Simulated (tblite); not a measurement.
**C$_{3}$H$_{8}$Cl$_{2}$OSi: geometry relaxation (part 1 of 3)**

- system: C$_{3}$H$_{8}$Cl$_{2}$OSi
- method: GFN2-xTB geometry optimisation, gas phase (tblite 0.8.0)

It belongs to a series of runs on one base structure; here: H on Si replaced by Cl.

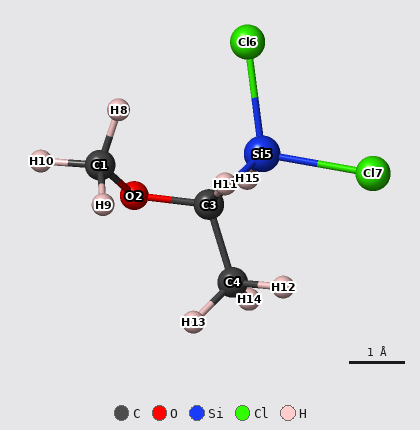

The starting structure (ball-and-stick view, seen at a tilt; atoms are numbered from 1 in the order of the input). Bond lengths as drawn: Cl–Si 2.07 to 2.10 Å, C–C 1.50 Å, C–H 1.10 to 1.13 Å, C–O 1.38 to 1.39 Å, C–Si 1.84 Å and H–Si 1.49 Å.

## Key numbers

```tsv
quantity	value
outcome	converged
total energy	−693.2338 eV
hardware	1 CPU thread, shared host
wall time	1 s
peak memory	0.18 GiB
```

## The input
```
{"job": {"kind": "relax", "xc": "GFN2-xTB", "basis": "xTB"}, "charge": 0, "multiplicity": 1}
C     -0.095100     1.942900     1.030000
O     -0.682000     1.009400     0.207800
C      0.011100    -0.183100     0.060600
C     -0.749900    -1.380000     0.548100
Si     0.534200    -0.544900    -1.664300
Cl     1.792200     0.874800    -2.501500
Cl     1.570600    -2.368900    -1.686700
H      0.903200     2.290300     0.709500
H     -0.127700     1.554200     2.069400
H     -0.769800     2.842200     1.028300
H      0.927600    -0.112200     0.661600
H      0.010600    -2.120700     0.901900
H     -1.391600    -1.180000     1.456300
H     -1.314500    -1.897400    -0.254200
H     -0.623300    -0.718600    -2.588800
```

The first line tells a small driver script what to run in tblite; the rest is the geometry in Å.

Run as:
```bash
OMP_NUM_THREADS=1 python <driver script> task.json out
```

## Output
```
step      E/eV     max force
  0    -692.66294    3.006
  1    -692.94027    1.227
  2    -693.01534    0.509
  3    -693.04182    0.422
  4    -693.06229    0.368
  5    -693.07225    0.278
  6    -693.07846    0.203
  7    -693.08344    0.205
  8    -693.09037    0.278
  9    -693.09869    0.338
 10    -693.10834    0.300
 11    -693.11812    0.244
 12    -693.12631    0.263
 13    -693.13237    0.228
 14    -693.13781    0.237
 15    -693.14366    0.240
 16    -693.14968    0.211
 17    -693.15492    0.155
 18    -693.15848    0.122
 19    -693.16134    0.116
 20    -693.16494    0.163
 21    -693.16900    0.188
 22    -693.17252    0.151
 23    -693.17518    0.113
 24    -693.17752    0.119
 25    -693.17995    0.147
 26    -693.18203    0.101
 27    -693.18324    0.090
 28    -693.18398    0.081
 29    -693.18483    0.083
 30    -693.18582    0.093
 31    -693.18671    0.075
 32    -693.18741    0.086
 33    -693.18814    0.084
 34    -693.18913    0.087
 35    -693.19033    0.097
 36    -693.19135    0.061
 37    -693.19198    0.060
 38    -693.19257    0.061
 39    -693.19350    0.084
 40    -693.19479    0.129
 41    -693.19620    0.113
 42    -693.19757    0.089
 43    -693.19870    0.086
 44    -693.19989    0.083
 45    -693.20141    0.098
 46    -693.20289    0.087
 47    -693.20405    0.070
 48    -693.20495    0.083
 49    -693.20544    0.101
 50    -693.20633    0.069
 51    -693.20684    0.045
 52    -693.20721    0.033
 53    -693.20735    0.031
 54    -693.20752    0.028
 55    -693.20763    0.026
 56    -693.20778    0.041
 57    -693.20795    0.049
 58    -693.20817    0.041
 59    -693.20840    0.045
 60    -693.20870    0.044
 61    -693.20908    0.061
 62    -693.20961    0.065
 63    -693.21022    0.059
 64    -693.21083    0.062
 65    -693.21142    0.069
 66    -693.21206    0.074
 67    -693.21296    0.074
 68    -693.21428    0.088
 69    -693.21596    0.112
 70    -693.21771    0.121
 71    -693.21875    0.137
 72    -693.21880    0.301
 73    -693.22144    0.076
 74    -693.22248    0.072
 75    -693.22523    0.107
 76    -693.22581    0.039
 77    -693.22616    0.039
 78    -693.22672    0.045
 79    -693.22712    0.051
 80    -693.22765    0.048
 81    -693.22800    0.058
 82    -693.22843    0.054
 83    -693.22916    0.066
 84    -693.22995    0.058
 85    -693.23045    0.039
 86    -693.23065    0.033
 87    -693.23078    0.033
 88    -693.23094    0.029
 89    -693.23116    0.038
 90    -693.23139    0.042
 91    -693.23156    0.033
 92    -693.23169    0.032
 93    -693.23183    0.031
 94    -693.23197    0.032
 95    -693.23209    0.024
 96    -693.23216    0.022
 97    -693.23223    0.025
 98    -693.23233    0.026
 99    -693.23245    0.031
100    -693.23257    0.028
101    -693.23264    0.017
102    -693.23268    0.016
103    -693.23271    0.016
104    -693.23275    0.016
105    -693.23280    0.017
106    -693.23286    0.021
107    -693.23292    0.025
108    -693.23298    0.026
109    -693.23307    0.026
110    -693.23320    0.040
111    -693.23338    0.047
112    -693.23356    0.037
113    -693.23366    0.017
114    -693.23370    0.029
115    -693.23372    0.023
116    -693.23376    0.013
117    -693.23378    0.013
118    -693.23380    0.012
119    -693.23381    0.010
120    -693.23382    0.010
```

## Trajectory as extended XYZ (Å, eV, eV/Å), 32 of the 121 frames kept, from step=0 to step=120
```
15
Properties=species:S:1:pos:R:3:forces:R:3 step=0 energy=-692.66294
C    -0.0951    1.9429    1.0300   -0.6960   1.2770   1.0470
O    -0.6820    1.0094    0.2078   -1.1170   0.7050  -1.0810
C     0.0111   -0.1831    0.0606    0.9310  -0.2520   1.1470
C    -0.7499   -1.3800    0.5481   -0.3700  -1.8560   1.4540
Si    0.5342   -0.5449   -1.6643    0.9420  -0.3940  -2.8270
Cl    1.7922    0.8748   -2.5015   -0.5040  -0.5110   0.4130
Cl    1.5706   -2.3689   -1.6867   -0.4100   0.7810   0.0460
H     0.9032    2.2903    0.7095   -0.2060  -0.4000   0.1850
H    -0.1277    1.5542    2.0694    0.5880   0.2840  -0.2000
H    -0.7698    2.8422    1.0283    0.4990  -0.6800  -0.1370
H     0.9276   -0.1122    0.6616    0.1070   0.0290   0.3240
H     0.0106   -2.1207    0.9019   -0.6170   0.3580  -0.2770
H    -1.3916   -1.1800    1.4563    0.4550   0.0040  -1.1880
H    -1.3145   -1.8974   -0.2542   -0.0380   0.5400   0.7180
H    -0.6233   -0.7186   -2.5888    0.4350   0.1140   0.3770
15
Properties=species:S:1:pos:R:3:forces:R:3 step=4 energy=-693.06229
C    -0.1274    1.9639    1.0462   -0.1000  -0.0850  -0.0900
O    -0.6975    1.0272    0.1625    0.1750  -0.2100  -0.0800
C     0.0389   -0.2030    0.0682    0.1990   0.0460  -0.0820
C    -0.7412   -1.4211    0.5828    0.1320   0.0940  -0.0050
Si    0.5728   -0.5598   -1.7561   -0.1740   0.0810   0.3140
Cl    1.7722    0.8567   -2.4842    0.1250   0.1880  -0.0700
Cl    1.5499   -2.3246   -1.6892    0.0870  -0.0790  -0.0720
H     0.8802    2.2605    0.7275   -0.0250  -0.0700   0.0190
H    -0.0889    1.5707    2.0692    0.0420   0.0260  -0.0150
H    -0.7682    2.8421    1.0240   -0.0770   0.0060  -0.0110
H     0.9397   -0.1039    0.6937   -0.0750   0.0360  -0.0050
H    -0.0025   -2.1447    0.9069   -0.0730  -0.2180   0.0930
H    -1.3902   -1.1741    1.4162    0.0040   0.1160   0.0290
H    -1.3331   -1.8697   -0.2091   -0.1750   0.0370   0.0870
H    -0.6093   -0.7121   -2.5807   -0.0660   0.0310  -0.1130
15
Properties=species:S:1:pos:R:3:forces:R:3 step=8 energy=-693.09037
C    -0.1411    1.9533    1.0351    0.0750  -0.0240  -0.0160
O    -0.6803    1.0077    0.1423   -0.0640   0.0400   0.0620
C     0.0647   -0.2124    0.0688   -0.0640  -0.0870   0.0780
C    -0.7274   -1.4210    0.5906   -0.0980  -0.0190   0.0530
Si    0.5656   -0.5481   -1.7456    0.1710  -0.0390  -0.2160
Cl    1.7809    0.8777   -2.4872   -0.0860  -0.0370   0.0610
Cl    1.5585   -2.3231   -1.7050   -0.0220   0.0980  -0.0800
H     0.8704    2.2454    0.7313    0.0280   0.0610  -0.0700
H    -0.0815    1.5750    2.0633   -0.1230  -0.0810  -0.0300
H    -0.7828    2.8340    1.0169   -0.0450  -0.1160  -0.0790
H     0.9459   -0.0964    0.7061    0.1450  -0.0390   0.0490
H    -0.0245   -2.1823    0.9222   -0.0910  -0.0020   0.0070
H    -1.3793   -1.1472    1.4146    0.0950   0.1210   0.1350
H    -1.3613   -1.8526   -0.1813    0.0000   0.0530  -0.0010
H    -0.6120   -0.7020   -2.5941    0.0790   0.0720   0.0470
15
Properties=species:S:1:pos:R:3:forces:R:3 step=12 energy=-693.12631
C    -0.1440    1.9287    1.0116   -0.0690  -0.0220   0.0090
O    -0.6615    0.9687    0.1284    0.0850  -0.0910  -0.0360
C     0.1020   -0.2489    0.0860    0.0370   0.0180  -0.1760
C    -0.7334   -1.4209    0.6240    0.0350   0.1270   0.0180
Si    0.5883   -0.5346   -1.7581    0.0180  -0.1090   0.1330
Cl    1.7784    0.9163   -2.4786   -0.0340   0.0070   0.0600
Cl    1.5775   -2.3055   -1.7635    0.0250   0.0140  -0.0930
H     0.8647    2.2431    0.7121   -0.0740   0.0280   0.0230
H    -0.1135    1.5533    2.0408    0.0430  -0.0400   0.0240
H    -0.8215    2.7783    0.9769    0.0020   0.0710  -0.0710
H     0.9881   -0.1034    0.7281   -0.1360  -0.1890  -0.1230
H    -0.0985   -2.2416    0.9502    0.0360   0.1040  -0.0100
H    -1.3249   -1.0616    1.4613   -0.0240  -0.0870   0.1010
H    -1.4123   -1.8048   -0.1352   -0.0190   0.1050   0.0580
H    -0.5938   -0.6590   -2.6058    0.0750   0.0640   0.0830
15
Properties=species:S:1:pos:R:3:forces:R:3 step=15 energy=-693.14366
C    -0.1517    1.9160    1.0035   -0.0330   0.0130  -0.0180
O    -0.6469    0.9475    0.1176   -0.0080   0.1370  -0.1610
C     0.1156   -0.2641    0.0752   -0.1110  -0.0330   0.1620
C    -0.7361   -1.4064    0.6412   -0.0380  -0.0770   0.0220
Si    0.6058   -0.5446   -1.7541   -0.0380   0.0500   0.0160
Cl    1.7694    0.9302   -2.4633    0.0330   0.0490   0.0560
Cl    1.5899   -2.2975   -1.8025    0.1330  -0.1830  -0.0790
H     0.8525    2.2485    0.7066   -0.0490  -0.0180   0.0640
H    -0.1237    1.5373    2.0340    0.0340   0.0460  -0.0430
H    -0.8366    2.7621    0.9491    0.0170  -0.0320   0.0060
H     0.9927   -0.1353    0.7208    0.0790  -0.0560  -0.0140
H    -0.1223   -2.2467    0.9585    0.0660   0.0880  -0.0320
H    -1.3036   -1.0387    1.4971    0.0550  -0.0670  -0.0600
H    -1.4350   -1.7693   -0.1092   -0.0790   0.0690   0.0840
H    -0.5745   -0.6312   -2.5963   -0.0600   0.0150  -0.0040
15
Properties=species:S:1:pos:R:3:forces:R:3 step=19 energy=-693.16134
C    -0.1683    1.8986    0.9819    0.0450   0.0440  -0.0360
O    -0.6191    0.9332    0.0721    0.0740  -0.0180   0.0020
C     0.1268   -0.2920    0.0837    0.0600   0.0210  -0.0810
C    -0.7463   -1.3986    0.6720   -0.0020   0.0390  -0.0140
Si    0.6266   -0.5529   -1.7495   -0.0070  -0.0810  -0.0290
Cl    1.7649    0.9626   -2.4279    0.0200  -0.0370   0.1080
Cl    1.6297   -2.3092   -1.8778   -0.0130   0.0600  -0.0410
H     0.8317    2.2511    0.7093    0.0930   0.0450   0.0100
H    -0.1374    1.5220    2.0120   -0.0820  -0.0150  -0.0490
H    -0.8645    2.7308    0.9117   -0.0470   0.0290   0.0540
H     1.0174   -0.1805    0.7172   -0.0470   0.0940   0.0270
H    -0.1505   -2.2561    0.9675    0.0330  -0.0310  -0.0690
H    -1.2613   -1.0068    1.5448   -0.0200  -0.0390   0.0950
H    -1.4938   -1.7065   -0.0510   -0.0700  -0.0660   0.0170
H    -0.5603   -0.5875   -2.5880   -0.0370  -0.0430   0.0090
15
Properties=species:S:1:pos:R:3:forces:R:3 step=23 energy=-693.17518
C    -0.1646    1.9072    0.9657   -0.0140  -0.0310   0.0250
O    -0.5911    0.9434    0.0392    0.0000   0.0320  -0.0450
C     0.1282   -0.2961    0.0778   -0.0370   0.0020   0.0150
C    -0.7563   -1.3915    0.6809    0.0430   0.0060   0.0120
Si    0.6298   -0.5781   -1.7547   -0.0610   0.0570   0.0590
Cl    1.7699    0.9615   -2.3731    0.0250  -0.0400   0.0520
Cl    1.6519   -2.3145   -1.9248   -0.0290   0.0230  -0.0230
H     0.8432    2.2681    0.7213   -0.0630   0.0420   0.0200
H    -0.1614    1.5144    1.9884    0.0040  -0.0420   0.0180
H    -0.8795    2.7284    0.9123    0.0780  -0.0020  -0.0690
H     1.0159   -0.1807    0.7170   -0.0580   0.0340  -0.0190
H    -0.1397   -2.2490    0.9410   -0.0890  -0.0360  -0.0600
H    -1.2466   -1.0231    1.5829    0.0900  -0.0040  -0.0360
H    -1.5343   -1.6960   -0.0180    0.0960   0.0220   0.0560
H    -0.5699   -0.5860   -2.5778    0.0130  -0.0630  -0.0050
15
Properties=species:S:1:pos:R:3:forces:R:3 step=27 energy=-693.18324
C    -0.1691    1.8989    0.9523   -0.0230   0.0110  -0.0060
O    -0.5668    0.9428    0.0049   -0.0500  -0.0010   0.0350
C     0.1333   -0.3063    0.0776   -0.0080   0.0260   0.0130
C    -0.7546   -1.3836    0.6984   -0.0140  -0.0190  -0.0030
Si    0.6288   -0.5829   -1.7497    0.0230  -0.0030  -0.0300
Cl    1.7781    0.9641   -2.3232    0.0360   0.0030   0.0140
Cl    1.6634   -2.3056   -1.9775   -0.0400  -0.0010   0.0060
H     0.8340    2.2846    0.7300   -0.0040  -0.0350   0.0260
H    -0.1824    1.4940    1.9707    0.0000  -0.0090  -0.0180
H    -0.8858    2.7150    0.8855   -0.0140   0.0300  -0.0170
H     1.0147   -0.1792    0.7185    0.0470  -0.0020   0.0010
H    -0.1681   -2.2699    0.9214    0.0440  -0.0090   0.0080
H    -1.2034   -1.0115    1.6173    0.0480  -0.0080   0.0400
H    -1.5589   -1.6664    0.0266   -0.0330   0.0610  -0.0570
H    -0.5677   -0.5860   -2.5747   -0.0130  -0.0420  -0.0130
15
Properties=species:S:1:pos:R:3:forces:R:3 step=31 energy=-693.18671
C    -0.1758    1.9014    0.9499   -0.0060  -0.0010   0.0110
O    -0.5728    0.9460    0.0027    0.0050  -0.0400   0.0140
C     0.1310   -0.3017    0.0786    0.0450  -0.0240  -0.0320
C    -0.7533   -1.3839    0.6995    0.0440   0.0370  -0.0080
Si    0.6269   -0.5830   -1.7513   -0.0210   0.0170   0.0190
Cl    1.7923    0.9602   -2.3015    0.0120   0.0040  -0.0110
Cl    1.6543   -2.3060   -1.9881   -0.0120  -0.0400   0.0120
H     0.8314    2.2828    0.7406    0.0130  -0.0340  -0.0290
H    -0.1901    1.4871    1.9636   -0.0520   0.0420   0.0330
H    -0.8858    2.7232    0.8763   -0.0150  -0.0040   0.0260
H     1.0181   -0.1745    0.7157   -0.0270   0.0110  -0.0270
H    -0.1635   -2.2737    0.9086   -0.0170   0.0230  -0.0540
H    -1.1794   -1.0195    1.6330   -0.0040  -0.0240  -0.0090
H    -1.5665   -1.6460    0.0267    0.0120   0.0310   0.0550
H    -0.5713   -0.6043   -2.5762    0.0220   0.0020  -0.0020
15
Properties=species:S:1:pos:R:3:forces:R:3 step=35 energy=-693.19033
C    -0.1861    1.8991    0.9478    0.0050  -0.0230   0.0110
O    -0.5766    0.9383    0.0018   -0.0040   0.0690  -0.0120
C     0.1395   -0.3026    0.0747   -0.0680   0.0540   0.0430
C    -0.7428   -1.3763    0.7030   -0.0430  -0.0430   0.0140
Si    0.6273   -0.5806   -1.7530    0.0630  -0.0480  -0.0360
Cl    1.8102    0.9596   -2.2802   -0.0240  -0.0270  -0.0230
Cl    1.6408   -2.3148   -2.0010   -0.0160   0.0010   0.0240
H     0.8277    2.2683    0.7434   -0.0360  -0.0070   0.0050
H    -0.2161    1.4915    1.9644   -0.0230   0.0290   0.0210
H    -0.8928    2.7248    0.8683    0.0280  -0.0360  -0.0180
H     1.0238   -0.1676    0.7087    0.0630   0.0150   0.0160
H    -0.1674   -2.2799    0.8810    0.0150  -0.0310  -0.0390
H    -1.1467   -1.0263    1.6520    0.0410   0.0090  -0.0030
H    -1.5779   -1.6076    0.0476   -0.0080  -0.0090   0.0100
H    -0.5675   -0.6181   -2.5802    0.0060   0.0470  -0.0120
15
Properties=species:S:1:pos:R:3:forces:R:3 step=39 energy=-693.19350
C    -0.1965    1.8949    0.9482   -0.0170   0.0370   0.0020
O    -0.5781    0.9405   -0.0042    0.0080  -0.0520   0.0120
C     0.1401   -0.2970    0.0750    0.0530  -0.0500  -0.0410
C    -0.7377   -1.3730    0.7088    0.0290   0.0150  -0.0200
Si    0.6351   -0.5885   -1.7552   -0.0590   0.0220   0.0440
Cl    1.8222    0.9532   -2.2633    0.0000  -0.0200  -0.0460
Cl    1.6291   -2.3275   -2.0120    0.0190  -0.0350   0.0300
H     0.8190    2.2561    0.7498    0.0320   0.0260   0.0530
H    -0.2475    1.4994    1.9686    0.0060  -0.0240  -0.0030
H    -0.8964    2.7216    0.8543   -0.0250   0.0610  -0.0210
H     1.0353   -0.1598    0.7008   -0.0660   0.0150  -0.0180
H    -0.1698   -2.2898    0.8430   -0.0140   0.0040  -0.0130
H    -1.1039   -1.0336    1.6760    0.0270  -0.0280   0.0210
H    -1.5957   -1.5720    0.0733   -0.0170  -0.0220   0.0070
H    -0.5596   -0.6165   -2.5850    0.0240   0.0510  -0.0070
15
Properties=species:S:1:pos:R:3:forces:R:3 step=43 energy=-693.19870
C    -0.2082    1.9054    0.9627    0.0130  -0.0050  -0.0310
O    -0.5953    0.9491    0.0103    0.0050   0.0060   0.0060
C     0.1355   -0.2822    0.0697   -0.0390  -0.0060   0.0230
C    -0.7240   -1.3763    0.6959   -0.0230  -0.0360   0.0300
Si    0.6290   -0.5955   -1.7515    0.0340   0.0160  -0.0660
Cl    1.8343    0.9222   -2.2862    0.0270  -0.0010  -0.0390
Cl    1.6024   -2.3562   -1.9703   -0.0170   0.0270   0.0350
H     0.8190    2.2429    0.7762   -0.0050   0.0300   0.0390
H    -0.2752    1.5194    1.9879   -0.0300  -0.0090  -0.0630
H    -0.8893    2.7473    0.8483    0.0100  -0.0120   0.0050
H     1.0303   -0.1304    0.6882    0.0010  -0.0460   0.0430
H    -0.1509   -2.2961    0.7854   -0.0100   0.0200   0.0060
H    -1.0630   -1.0690    1.6848    0.0160  -0.0380  -0.0270
H    -1.5991   -1.5659    0.0762    0.0500   0.0340   0.0610
H    -0.5499   -0.6070   -2.5994   -0.0330   0.0200  -0.0220
15
Properties=species:S:1:pos:R:3:forces:R:3 step=46 energy=-693.20289
C    -0.2247    1.9050    0.9567    0.0100  -0.0180   0.0060
O    -0.5927    0.9429    0.0015    0.0160   0.0720  -0.0400
C     0.1404   -0.2875    0.0672   -0.0010   0.0870   0.0060
C    -0.7127   -1.3766    0.7070   -0.0040   0.0060  -0.0100
Si    0.6345   -0.5979   -1.7587   -0.0010  -0.0140   0.0110
Cl    1.8559    0.9085   -2.2856    0.0410   0.0020  -0.0340
Cl    1.5875   -2.3737   -1.9703   -0.0350   0.0640   0.0270
H     0.8103    2.2399    0.8084   -0.0290  -0.0090  -0.0240
H    -0.3235    1.5219    1.9792   -0.0420  -0.0040  -0.0130
H    -0.8972    2.7522    0.8210    0.0230  -0.0580  -0.0030
H     1.0329   -0.1258    0.6855    0.0520  -0.0590   0.0210
H    -0.1631   -2.3133    0.7322   -0.0020  -0.0040   0.0410
H    -0.9906   -1.0894    1.7195    0.0100  -0.0570   0.0080
H    -1.6219   -1.5155    0.1287   -0.0170  -0.0100   0.0080
H    -0.5396   -0.5827   -2.6144   -0.0200   0.0010  -0.0030
15
Properties=species:S:1:pos:R:3:forces:R:3 step=50 energy=-693.20633
C    -0.2379    1.9051    0.9560   -0.0190   0.0130   0.0090
O    -0.5888    0.9502   -0.0095    0.0560  -0.0240  -0.0190
C     0.1430   -0.2787    0.0651    0.0260  -0.0570  -0.0030
C    -0.7011   -1.3754    0.7113   -0.0050   0.0230  -0.0020
Si    0.6346   -0.5970   -1.7624   -0.0160   0.0660   0.0110
Cl    1.8832    0.8896   -2.2981    0.0020  -0.0350  -0.0080
Cl    1.5642   -2.3824   -1.9541   -0.0090   0.0080   0.0080
H     0.8008    2.2348    0.8350    0.0160  -0.0230  -0.0060
H    -0.3749    1.5257    1.9739   -0.0080  -0.0280   0.0250
H    -0.8983    2.7545    0.7997   -0.0410   0.0430  -0.0070
H     1.0394   -0.1275    0.6838    0.0110   0.0170  -0.0330
H    -0.1698   -2.3233    0.6862    0.0060   0.0210  -0.0020
H    -0.9266   -1.1261    1.7461   -0.0020   0.0040   0.0180
H    -1.6385   -1.4786    0.1735   -0.0240  -0.0230  -0.0190
H    -0.5338   -0.5628   -2.6283    0.0070  -0.0050   0.0290
15
Properties=species:S:1:pos:R:3:forces:R:3 step=54 energy=-693.20752
C    -0.2427    1.9062    0.9565   -0.0020  -0.0080  -0.0010
O    -0.5803    0.9515   -0.0153   -0.0090   0.0030  -0.0030
C     0.1460   -0.2805    0.0653    0.0030   0.0140  -0.0040
C    -0.7004   -1.3744    0.7127    0.0080  -0.0020   0.0100
Si    0.6333   -0.5901   -1.7625    0.0010  -0.0180   0.0020
Cl    1.8920    0.8811   -2.3056    0.0160   0.0020  -0.0080
Cl    1.5564   -2.3806   -1.9473   -0.0050  -0.0040  -0.0020
H     0.7991    2.2313    0.8422   -0.0100   0.0030   0.0260
H    -0.3887    1.5227    1.9728   -0.0070  -0.0010  -0.0140
H    -0.9024    2.7575    0.7943    0.0070  -0.0180   0.0030
H     1.0445   -0.1277    0.6804    0.0080   0.0010  -0.0120
H    -0.1708   -2.3229    0.6772    0.0000   0.0050  -0.0070
H    -0.9129   -1.1346    1.7532   -0.0140   0.0200  -0.0140
H    -1.6437   -1.4743    0.1820    0.0190   0.0010   0.0050
H    -0.5339   -0.5573   -2.6277   -0.0150   0.0040   0.0180
```

Hardware: one thread of Arm Neoverse V1. The machine was shared with other jobs.
